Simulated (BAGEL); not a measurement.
**CH4Se (SMILES C[SeH]): levels of theory compared**

Wanted: a comparison of 6 runs (HF/STO-3G, HF/3-21G, HF/cc-pVDZ, B3LYP/6-31G*, CIS/6-31G*, RI-MP2/6-31G**) of CH4Se. 

The results are computed with BAGEL 1.2.2.

**1. The structure to begin with**

CH4Se: 6 atoms, total charge 0, spin state singlet. As SMILES, `C[SeH]`. The shape is that of a PBE0-D4/def2-TZVP optimisation.

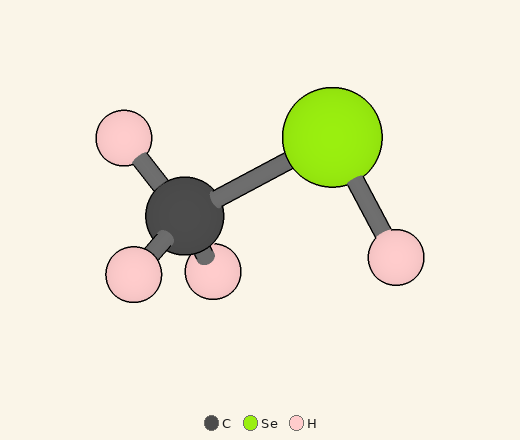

The structure, seen from a chosen angle (carbon dark grey, selenium green, hydrogen pink).

**2. The energy at HF/STO-3G (run 1)**

Input file input.json:

```json
{ "bagel": [

{
  "title": "molecule",
  "basis": "sto-3g",
  "df_basis": "qzvpp-jkfit",
  "angstrom": true,
  "geometry": [
    { "atom": "C", "xyz": [      -0.134400,      -0.353500,      -0.393800 ] },
    { "atom": "Se", "xyz": [       0.854300,       0.256800,       1.170700 ] },
    { "atom": "H", "xyz": [      -1.197900,      -0.413200,      -0.174800 ] },
    { "atom": "H", "xyz": [       0.243900,      -1.350000,      -0.617200 ] },
    { "atom": "H", "xyz": [       0.051300,       0.300400,      -1.242700 ] },
    { "atom": "H", "xyz": [       0.182800,       1.559600,       1.257800 ] }
  ]
},

{
  "title": "hf",
  "df": false
},

{
  "title": "print",
  "file": "orbitals.molden",
  "orbitals": true
}

]}
```

Run with:

```
$ BAGEL_NUM_THREADS=1 BAGEL input.json > input.out
```

Standard output:

```text
* using 1 threads per process

  ===============================================================
  ===============================================================

  *** Geometry ***

  { "atom" : "C", "xyz" : [     -0.253979,     -0.668018,     -0.744174 ] },
  { "atom" : "Se", "xyz" : [      1.614393,      0.485282,      2.212302 ] },
  { "atom" : "H", "xyz" : [     -2.263703,     -0.780835,     -0.330324 ] },
  { "atom" : "H", "xyz" : [      0.460904,     -2.551130,     -1.166339 ] },
  { "atom" : "H", "xyz" : [      0.096943,      0.567674,     -2.348363 ] },
  { "atom" : "H", "xyz" : [      0.345442,      2.947217,      2.376898 ] },

  Number of auxiliary basis functions:      413

  Since a DF basis is specified, we compute 2- and 3-index integrals:
    o Being stored without compression. Storage requirement is 0.002 GB

  Number of basis functions:       27
  Number of electrons      :       44

    * METHOD: MOLECULE                             0.11

  *** RHF ***

  === Nuclear Repulsion ===
   100.4727446014

      * DIIS with orbital gradients will be used.

  === RHF iteration (sto-3g) ===
      0      -2413.21307481          0.01427151           0.04
      1      -2413.27275719          0.00290234           0.04
      2      -2413.27629885          0.00072986           0.04
      3      -2413.27649380          0.00014076           0.04
      4      -2413.27650219          0.00001907           0.04
      5      -2413.27650238          0.00000187           0.04
      6      -2413.27650238          0.00000035           0.04
      7      -2413.27650238          0.00000009           0.04
      8      -2413.27650238          0.00000002           0.04
      9      -2413.27650238          0.00000000           0.04
    * SCF iteration converged.

    * Permanent dipole moment:
           (    0.433910,    -0.175903,     0.389512) a.u.

    * METHOD: HF                                   0.51

    * METHOD: PRINT                                0.00

  ===============================================================
```

Wall time 0.78 s (1 thread of Arm Neoverse V2, shared host); peak memory 0.25 GiB.

**3. A single-point energy at HF/3-21G (run 2)**

Input file calc.json:

```json
{ "bagel": [

{
  "title": "molecule",
  "basis": "3-21g",
  "df_basis": "qzvpp-jkfit",
  "angstrom": true,
  "geometry": [
    { "atom": "C", "xyz": [      -0.134400,      -0.353500,      -0.393800 ] },
    { "atom": "Se", "xyz": [       0.854300,       0.256800,       1.170700 ] },
    { "atom": "H", "xyz": [      -1.197900,      -0.413200,      -0.174800 ] },
    { "atom": "H", "xyz": [       0.243900,      -1.350000,      -0.617200 ] },
    { "atom": "H", "xyz": [       0.051300,       0.300400,      -1.242700 ] },
    { "atom": "H", "xyz": [       0.182800,       1.559600,       1.257800 ] }
  ]
},

{ "title": "hf", "charge": 0, "df": false },

{ "title": "print", "file": "orbitals.molden", "orbitals": true }

]}
```

Run with:

```
$ BAGEL_NUM_THREADS=1 BAGEL calc.json > calc.out
```

Standard output:

```text
* using 1 threads per process

  ===============================================================
  ===============================================================

  *** Geometry ***

  { "atom" : "C", "xyz" : [     -0.253979,     -0.668018,     -0.744174 ] },
  { "atom" : "Se", "xyz" : [      1.614393,      0.485282,      2.212302 ] },
  { "atom" : "H", "xyz" : [     -2.263703,     -0.780835,     -0.330324 ] },
  { "atom" : "H", "xyz" : [      0.460904,     -2.551130,     -1.166339 ] },
  { "atom" : "H", "xyz" : [      0.096943,      0.567674,     -2.348363 ] },
  { "atom" : "H", "xyz" : [      0.345442,      2.947217,      2.376898 ] },

  Number of auxiliary basis functions:      413

  Since a DF basis is specified, we compute 2- and 3-index integrals:
    o Being stored without compression. Storage requirement is 0.005 GB

  Number of basis functions:       39
  Number of electrons      :       44

    * METHOD: MOLECULE                             0.11

  *** RHF ***

  === Nuclear Repulsion ===
   100.4727446014

      * DIIS with orbital gradients will be used.

  === RHF iteration (3-21g) ===
      0      -2426.19287820          0.03721849           0.05
      1      -2428.22444422          0.02600318           0.05
      2      -2428.42646177          0.00681079           0.05
      3      -2428.44103841          0.00182610           0.04
      4      -2428.44196556          0.00054676           0.04
      5      -2428.44208453          0.00009650           0.04
      6      -2428.44208775          0.00001083           0.04
      7      -2428.44208781          0.00000241           0.04
      8      -2428.44208781          0.00000051           0.04
      9      -2428.44208781          0.00000017           0.04
     10      -2428.44208781          0.00000004           0.04
     11      -2428.44208781          0.00000001           0.04
     12      -2428.44208781          0.00000000           0.04
    * SCF iteration converged.

    * Permanent dipole moment:
           (    0.395839,    -0.065326,     0.419005) a.u.

    * METHOD: HF                                   0.67

    * METHOD: PRINT                                0.00

  ===============================================================
```

Run time: 0.94 s. Hardware: 1 thread of Arm Neoverse V2, shared host; peak memory 0.25 GiB.

Runs 3 to 5 aren't shown in full; the table further down has their settings and results.

**4. Energy and forces at RI-MP2/6-31G(d,p) (density fitting with qzvpp-jkfit, spherical functions) (run 6)**

Changes to input.json since step 2:

```diff
@@ -4,5 +4,5 @@
   "title": "molecule",
-  "basis": "sto-3g",
+  "basis": "6-31gss.json",
   "df_basis": "qzvpp-jkfit",
-  "angstrom": true,
+  "angstrom": "true",
   "geometry": [
@@ -18,10 +18,6 @@
 {
-  "title": "hf",
-  "df": false
-},
-
-{
-  "title": "print",
-  "file": "orbitals.molden",
-  "orbitals": true
+  "title": "force",
+  "method": [
+    { "title": "mp2", "ncore": 10 }
+  ]
 }
```

The basis set 6-31G** is read from a file made from the Basis Set Exchange's data (not shown).

Run with:

```
$ BAGEL_NUM_THREADS=1 BAGEL input.json > input.out
```

Standard output:

```text
* using 1 threads per process

  ===============================================================
  ===============================================================

  *** Geometry ***

  { "atom" : "C", "xyz" : [     -0.253979,     -0.668018,     -0.744174 ] },
  { "atom" : "Se", "xyz" : [      1.614393,      0.485282,      2.212302 ] },
  { "atom" : "H", "xyz" : [     -2.263703,     -0.780835,     -0.330324 ] },
  { "atom" : "H", "xyz" : [      0.460904,     -2.551130,     -1.166339 ] },
  { "atom" : "H", "xyz" : [      0.096943,      0.567674,     -2.348363 ] },
  { "atom" : "H", "xyz" : [      0.345442,      2.947217,      2.376898 ] },

  Number of auxiliary basis functions:      413

  Since a DF basis is specified, we compute 2- and 3-index integrals:
    o Being stored without compression. Storage requirement is 0.014 GB

  Number of basis functions:       66
  Number of electrons      :       44

    * METHOD: MOLECULE                             0.15

  The gradients will be computed analytically.

  *** RHF ***

  === Nuclear Repulsion ===
   100.4727446014

      * DIIS with orbital gradients will be used.

  === RHF iteration (6-31gss.json) ===
      0      -2439.68150306          0.01164514           0.04
      1      -2439.72574312          0.00447492           0.04
      2      -2439.73075940          0.00136145           0.04
      3      -2439.73135496          0.00017778           0.04
      4      -2439.73137544          0.00004364           0.04
      5      -2439.73137716          0.00001089           0.04
      6      -2439.73137726          0.00000304           0.04
      7      -2439.73137727          0.00000132           0.04
      8      -2439.73137727          0.00000026           0.04
      9      -2439.73137727          0.00000009           0.04
     10      -2439.73137727          0.00000002           0.04
     11      -2439.73137727          0.00000001           0.04
    * SCF iteration converged.

    * Permanent dipole moment:
           (    0.432689,    -0.034941,     0.482454) a.u.

  === DF-MP2 calculation ===

    * freezing 10 orbitals

      MP2 correlation energy:   -0.4118072763

    * Permanent dipole moment: MP2 unrelaxed
           (    0.432603,    -0.037439,     0.480681) a.u.

  === Z-vector iteration ===

      0     0.00055082672869           0.01
      1     0.00007117874461           0.01
      2     0.00001417150705           0.01
      3     0.00000391278163           0.01
      4     0.00000107939305           0.01
      5     0.00000023731028           0.01
      6     0.00000005576429           0.01
      7     0.00000001454352           0.01
      8     0.00000000285865           0.01

    * Permanent dipole moment: MP2 relaxed
           (    0.431399,    -0.059001,     0.464839) a.u.

  * Nuclear energy gradient

    o Atom   0
        x          0.0017332687
        y          0.0011465335
        z          0.0028636561
    o Atom   1
        x          0.0012324337
        y         -0.0066723900
        z         -0.0030302715
    o Atom   2
        x         -0.0016799621
        y         -0.0000576300
        z          0.0008335771
    o Atom   3
        x          0.0008827881
        y         -0.0017498241
        z         -0.0001415239
    o Atom   4
        x          0.0006893731
        y          0.0013109558
        z         -0.0012200740
    o Atom   5
        x         -0.0028579013
        y          0.0060223552
        z          0.0006946365

    * METHOD: FORCE                                2.25

  ===============================================================
```

Wall time 2.6 s (1 thread of Arm Neoverse V2, shared host); peak memory 0.25 GiB.

**5. All runs side by side**

```csv
run,level,integral approximation,task,gradient kind,energy (Eh),dipole moment (D),wall time
1,HF/STO-3G,none,energy,–,-2413.276502,1.55,0.78 s
2,HF/3-21G,none,energy,–,-2428.442088,1.47,0.94 s
3,HF/cc-pVDZ,none,energy,–,-2440.003474,1.51,5.1 s
4,"B3LYP/6-31G* (density fitting with qzvpp-jkfit, spherical functions)",qzvpp-jkfit,gradient,analytic,-2441.794486,1.59,6.3 s
5,"CIS/6-31G* (density fitting with svp-jkfit, spherical functions)",svp-jkfit,excited,–,-2439.722817,–,1.1 s
6,"RI-MP2/6-31G** (density fitting with qzvpp-jkfit, spherical functions)",qzvpp-jkfit,gradient,analytic,-2440.143185,1.62,2.6 s
```

**6. Results**

| quantity | value |
| --- | --- |
| run 6: total energy | -2440.14318 Eh |
| run 6: dipole moment (of the density that the program reports) | 1.62 D |
| run 6: correlation energy (10 core orbitals frozen) | -411.8 mEh |
| run 6: largest force on an atom | 0.382 eV/Å |

Among the runs that give it from their own density at one geometry, the dipole moment runs from 1.47 D (HF/3-21G) to 1.62 D (RI-MP2/6-31G**). Basis or surroundings differ between these two runs. Among the runs that give it from their own density at one geometry, the HOMO–LUMO gap runs from 12.86 eV (HF/cc-pVDZ) to 17.16 eV (HF/STO-3G). All runs together took 17 s, the longest 6.3 s.
